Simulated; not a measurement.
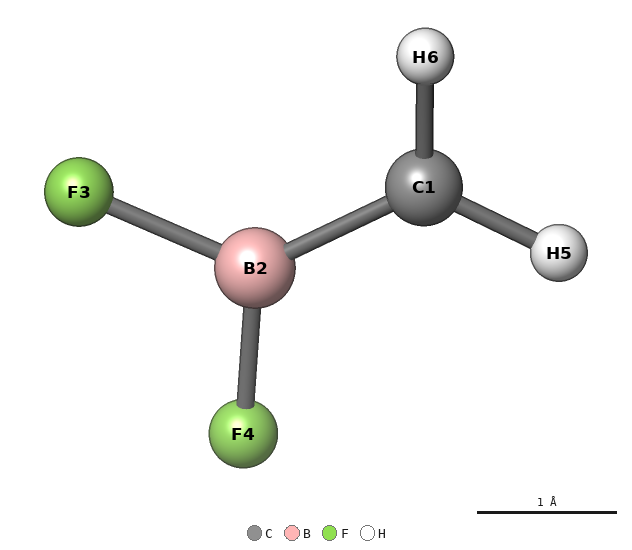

State: charge −1, singlet. The computed structure is the end point of a PBE0-D4/def2-TZVPD optimisation. No frequency run is at hand to confirm it as a minimum.

List the bonds and their lengths.

| bond | length (Å) |
| --- | --- |
| C1–B2 | 1.449 |
| C1–H5 | 1.088 |
| C1–H6 | 1.088 |
| B2–F3 | 1.387 |
| B2–F4 | 1.387 |

A run of the PBE0-D4/def2-TZVPD calculation behind this (6 atoms in its input) took 17 s (wall time) on 2 threads of Arm Neoverse V2. The host was shared, and the program was a development build.
